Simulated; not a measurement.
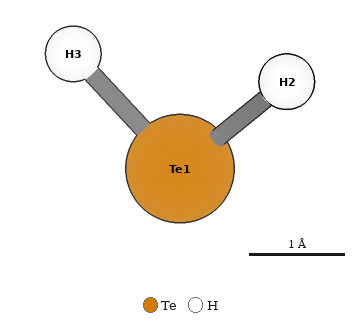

Figure 1. The structure as given in the input (ball-and-stick view, seen at a tilt; atoms are numbered from 1 in the order of the input). Bond lengths as drawn: H–Te 1.66 Å.

# Run report: H$_{2}$Te, single-point calculation

System: H$_{2}$Te.
Method: PBE0/def2-TZVPP, RKS, dispersion D4, core potentials def2-TZVPP.

The geometry was optimised with wB97X-V/def2-SVP.

Input file
```yaml
crystal:
  periodic: [false, false, false]
  atoms:
    - {symbol: Te, position_ang: [0.577643, -0.462910, 0.258393]}
    - {symbol: H, position_ang: [0.254108, 1.161642, 0.267671]}
    - {symbol: H, position_ang: [-0.842651, -0.763632, -0.539264]}
basis:
  gaussian: {orbitals: def2-TZVPP}
magnetization: {spin_polarized: false}
hamiltonian: {xc: {name: PBE0}, dispersion: d4}
```

Command:
```bash
dft run input.yaml --threads 1 --pin off --max-ram 3480MiB --events-out events.jsonl --progress --plain --runs-dir runs
```

The program's output
```
Functional definition: PBE0
  name "PBE0"
  parameter a = 0.25
  parameter kappa = 0.804
  parameter beta = 0.06672455060314922
  exchange = (1 - a)*pbe_x(kappa = kappa, mu = beta*pi^2/3) + a*exact_x
  correlation = pbe_c(beta = beta)
556 factors; their error is unknown
mean field evaluation 1: about -7325.5670 eV, gradient 5.8e0 eV
mean field evaluation 2: about -7325.6225 eV, gradient 5.2e0 eV
mean field evaluation 4: about -7325.6660 eV, gradient 2.4e-1 eV
mean field evaluation 8: about -7325.8249 eV, gradient 2.0e-2 eV
mean field -7325.82490208 eV, -269.2190995290 hartree, gradient 9.7e-6 eV, S^2 0.000000; 0 other end points of the search recorded, 0 dependent functions left out
reference -7325.82492425 eV, -269.2191003437 hartree; 13, 13 occupied and 65, 65 virtual orbitals, 556 factors
Total energy: -7325.84453413 eV, -269.2198209934 hartree
```

Key numbers

| quantity | value |
| --- | --- |
| outcome | converged |
| total energy | −269.219821 hartree |
| SCF energy | −269.219100 hartree |
| dispersion energy | −0.000721 hartree |
| basis functions | 78 |
| SCF solution under orbital rotations | stable |
| hardware | 1 thread of Arm Neoverse V2, 24 GiB of memory available, shared host |
| wall time | 0.77 s |
| peak memory | 0.1 GiB |
